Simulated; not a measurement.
# 1 ML Ni on Cu(111), fcc site, 2 substrate layers: exchange against strain, a fit and a prediction

How does one exchange coupling of 1 ML Ni on Cu(111), fcc site, 2 substrate layers follow strain? One row of the series is withheld as a test of the fit.

Method: PBE; plane-wave spin-polarised DFT, collinear, PAW, exchange couplings from one run's states; PAW set soft_1.

In doubt: couplings from runs with rigid moments are approximate, which bears on exchange couplings and what follows from them.

### 1. The structure

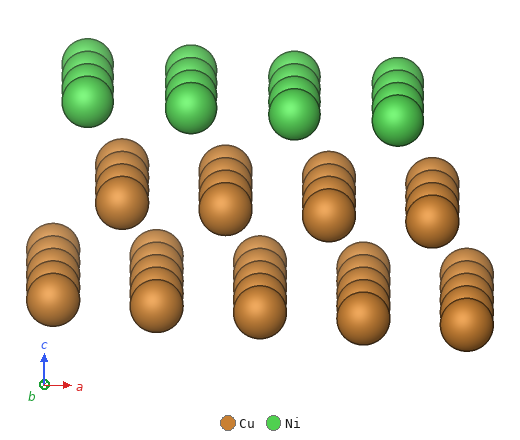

Start, viewed nearly edge on; copper orange, nickel green. 4×4×1 cells are drawn. Some periodic images of atoms are drawn too.

The cell holds 3 atoms: 2 Cu and 1 Ni. Its edges and angles: a = 2.556 Å, b = 2.556 Å, c = 18.127 Å, α = 90.0°, β = 90.0°, γ = 120.0°. pseudomorphic film on a typed substrate lattice, hard-sphere layer spacings, unrelaxed, 14 A of vacuum. Vacuum lies along c.

### 2. The reference run

Contents of input.yaml:

```yaml
crystal:
  lattice:
    - [2.556191, 0.0, 0.0]
    - [-1.278096, 2.213726, 0.0]
    - [0.0, 0.0, 18.127407]
  atoms:
    - { symbol: Cu, position: [0.0, 0.0, 0.386156] }
    - { symbol: Cu, position: [0.666667, 0.333333, 0.501292] }
    - { symbol: Ni, position: [0.333333, 0.666667, 0.613844], spin: 0.4 }
magnetization:
  spin_polarized: true
kpoints:
  mp_grid: { grid: [20, 20, 1] }
  band_path:
    path:
      - [0.0, 0.0, 0.0]
      - [0.5000000046, -1.365e-07, 0.0]
      - [0.3333333364, 0.3333331937, 0.0]
      - [0.0, 0.0, 0.0]
    npoints: 11
hamiltonian:
  xc: pbe
  pseudopotentials: { kind: paw, paw: { folder: soft_1 } }
scf:
  occupations: { method: fermi_dirac, width: 0.05 }
  lower_state_search: "off"
output:
  write_bands: true
  eigenstates:
    nscf_kmesh: { grid: [30, 30, 1] }
    top_band: c56
    exchange_couplings: { magnetic: [{ species: Ni }] }
checkpoint:
  read: ground.run
```

Launch:

```bash
$ dft run input.yaml --threads 4 --pin off --max-ram 8192MiB --backend cpu --events-out ev --progress --plain --runs-dir out
```

Numbers of over 12 decimals in the logs are rounded to 6 here.

Output:

```text
[...]
k-point 0 ↑: bands = [... 24 lower, 0.7358, 0.9461, 0.9461, 1.3402, 2.0029, 2.0029, 2.7038, 6.7952, ... 2 higher]
  k-point 1 ↑: bands = [... 24 lower, 0.7411, 0.9033, 0.9635, 1.4503, 1.8969, 1.9984, 2.9545, 6.8659, ... 2 higher]
  k-point 2 ↑: bands = [... 24 lower, 0.7546, 0.8726, 1.0220, 1.4507, 1.9766, 1.9855, 3.4754, 7.0777, ... 2 higher]
  k-point 43 ↓: bands = [... 24 lower, 1.4748, 1.5798, 2.2401, 5.9898, 6.2977, 7.4120, 7.8201, 8.7243, ... 2 higher]
[key lines of the parts left out:]
SCF converged after 3 iterations
Magnetization: 0.4116 μB (28.2058 up, 27.7942 down)
Free energy (F): -19088.908969 eV
Fermi energy:    2.393457 eV
```

Wall time 3 min (4 threads of Arm Neoverse V2, shared host); peak memory 2.5 GiB.

No rotation is typed; constrained moments failed or did not fit here, and the run fell back to rigid ones.

The state is ferromagnetic, the couplings are taken by the formula for rigid moments, and E = −Σ J_ij e_i·e_j over ordered pairs of unit vectors. The series follows the Ni–Ni pairs at 2.56 Å that are the strongest in this run. The other runs scale the plane of the sheet and the atoms with it by 1 + ε, without relaxing, and converge the same order anew.

### 3. The series

| strain ε (%) | J (meV) | mean-field temperature (K) | largest moment (μB) | cheapest rotation on the mesh | gap |
| --- | --- | --- | --- | --- | --- |
| -4 | 0.8397 | 48.9 | 0.26 | not negative | none |
| -2 | ? | ? | ? | ? | ? |
| -1 | 1.916 | 109 | 0.42 | negative | none |
| 0 | 2.148 | 122 | 0.45 | negative | none |
| +1 | 2.389 | 136 | 0.48 | negative | none |
| +2 | 2.632 | 151 | 0.51 | negative | none |
| +4 | 2.997 | 177 | 0.56 | not negative | none |

The cheapest rotation is the lowest energy of a small turn of the moments; a negative one marks a state that is not the lowest by its couplings. Wanted: J at strain ε = -2 %.

### 4. The fit

J is a net of several terms, and no law is assured; as a first guess try a power of the distance, |J| ∝ d^(−n), a straight line of ln|J| against ln(1 + ε): ln|J| = a + b ln(1 + ε), with n = −b.

| x = ln(1 + ε) | y = ln\|J\| | x − x̄ | y − ȳ | fit |
| --- | --- | --- | --- | --- |
| -0.04082 | -0.1747 | -0.0438 | -0.871 | 0.006343 |
| -0.01005 | 0.6502 | -0.0131 | -0.0458 | 0.4905 |
| 0 | 0.7645 | -0.00302 | 0.0685 | 0.6486 |
| 0.009950 | 0.8709 | 0.00693 | 0.175 | 0.8051 |
| 0.01980 | 0.9677 | 0.0168 | 0.272 | 0.9601 |
| 0.03922 | 1.098 | 0.0362 | 0.402 | 1.266 |

With x̄ = 0.003017 and ȳ = 0.6960, least squares gives b = Σ(x − x̄)(y − ȳ)/Σ(x − x̄)² = 15.73 and a = ȳ − b x̄ = 0.6486. At x = -0.02020 the line gives y = 0.3307, so J = 1.39 meV.

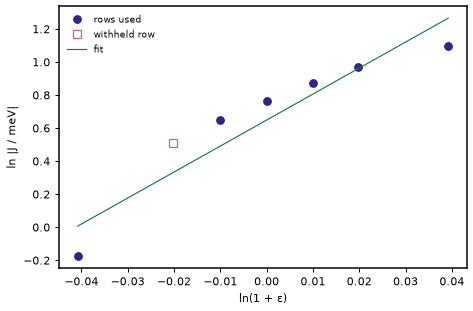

The straight-line fit, with the withheld run beside it.

### 5. Results

```
J predicted by the fit                     : 1.39 meV
J of the withheld run                      : 1.67 meV
mean-field temperature of the withheld run : 96.5 K
largest moment of the withheld run         : 0.387 μB
its cheapest rotation and gap              : not negative, none
```

**Reading.** The fit predicts 1.39 meV, and the withheld run gave 1.67 meV: a miss of 17 %. The line holds the rows used within 20 % of J, so the simple law is only rough over this range. No exponent is read from so poor a fit. In 7 of the 7 runs the program gave no Tyablikov temperature (low dimensional and state not lowest). Where the cheapest rotation is negative the state is not the lowest by its own couplings, or nearly so, and the mean-field temperature can be that of another order; the fit is made on J alone.

**Limits.** Computed site moments are counted inside spheres whose size follows the cell. Couplings at rigid moments can miss size and sign. Atoms were strained with the cell and not relaxed. Temperatures are mean-field values for classical spins, which lie above the model's own transition. Against total energies, removing the moments altogether costs 5.9 meV a magnetic atom in free energy at this smearing and 6.5 meV at zero width, no more than the order of the 16 meV that disordering costs in the model, so a model of fixed moments is doubtful. The program's own search for lower states was off in the run that this rests on.

[Logs and program files are shortened in this print: banners, set-up blocks, solver, clock and traceback lines can be left out without a mark of their own.]

[Logs are printed without paths, hosts, clocks, repeated set-up lines and the standing remarks that a program may print on its own settings, such as how far it seeks lower states.]

[Hosts, paths, dates, database ids (printed as entryN), source tags and the programs' standing remarks are cut or masked in the printed files.]

[Where a cell is said to come from a database of computed structures, the database is the Materials Project.]
